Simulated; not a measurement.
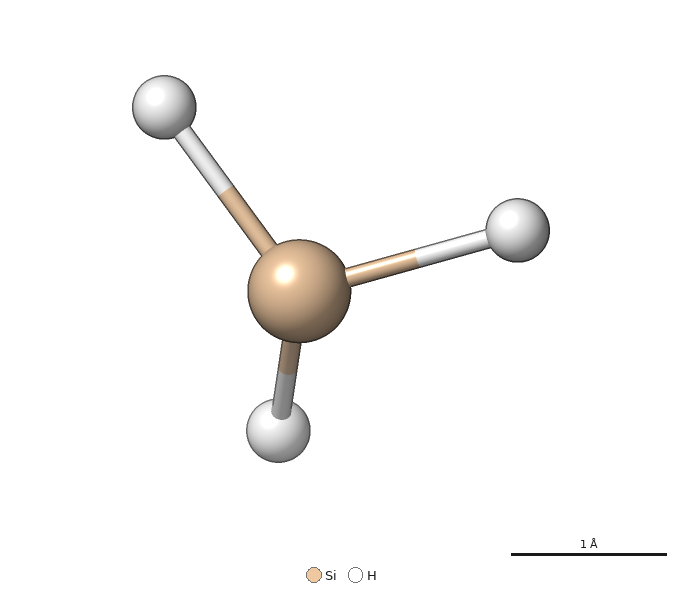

Rendered structure (ball-and-stick style).

Charge 0, doublet. The computed structure is the end point of a PBE0-D4/def2-TZVP optimisation.

> Count the atoms of each element.

SiH₃, 4 atoms: 1 silicon and 3 hydrogen.

> Which point group does it belong to?

C3v.

> How many bonds of each kind are drawn?

3 Si–H. Sticks follow a distance rule.

> How many sets of symmetry-equivalent atoms are there?

2: 1 Si, 3 H.

The parts below concern this one geometry. Atoms keep their numbers from picture to picture.

Geometry

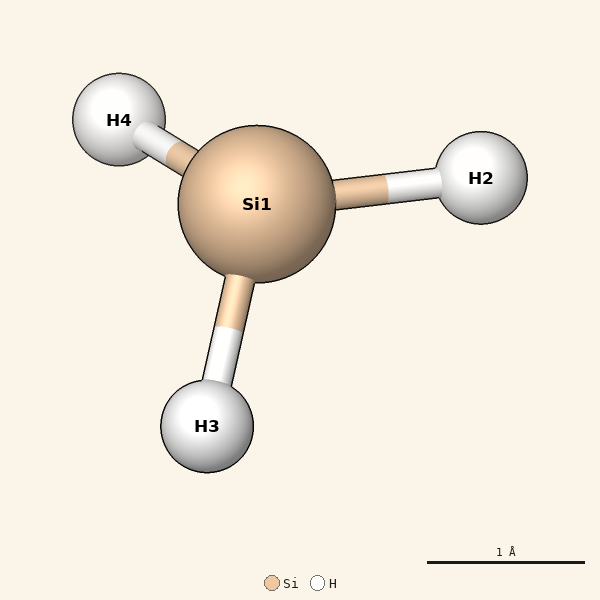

The atoms are numbered.

> How are the neighbours of atom 1 arranged?

Si1 has 3 neighbours (H2 at 1.49, H3 at 1.49, H4 at 1.49 Å); the arrangement is trigonal pyramidal.

Electronic properties

Level of theory: UKS PBE0-D4/def2-TZVPP.

Computed properties:

- HOMO energy (Kohn–Sham orbital): −6.41 eV
- ⟨S²⟩ of the determinant: 0.753

Charges

The questions are on Mulliken charges. Level of theory: UKS PBE0-D4/def2-TZVP.

Give the Mulliken charges atom by atom.

```csv
atom,value (e)
Si1,−0.01
H2,0.00
H3,0.00
H4,0.00
```

Thermal motion

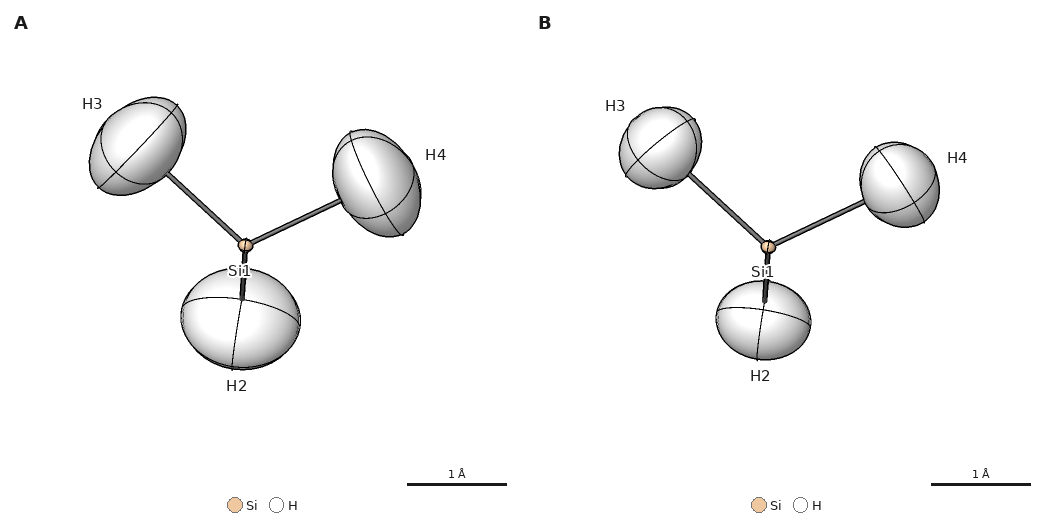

Displacement ellipsoids at the 50 % level, scaled by 3, from the internal vibrations of the free molecule (harmonic, no overall translation or rotation; no half-axis is drawn under 0.075 Å). Vibrations computed with UKS PBE0-D4/def2-TZVP. One panel is for 0 K (zero-point motion alone), the other for 900 K.

> Which panel is for 900 K?

A.

> How much does the mean-square displacement of H2 grow, and why?

U_eq goes from 0.0085 to 0.0129 Å², a factor of 1.5. The lowest modes (from 747 cm⁻¹) begin to be excited.

Mulliken values depend strongly on the basis set and can even reverse the polarity of a bond.

Wall-clock times with 4 atoms in the input: PBE0-D4/def2-TZVPP, 0.4 s; PBE0-D4/def2-TZVP relaxation, 1.1 s; PBE0-D4/def2-TZVP vibrational analysis, 4.5 s. They ran on 4 threads of Arm Neoverse V1. Launch command: `dft run in.yaml --threads 4 --pin off --events-out ev --progress --plain --max-ram 9574MiB`. The times give a sense of scale, and aren't a controlled comparison. The hosts were shared with other jobs. The program was a development build.
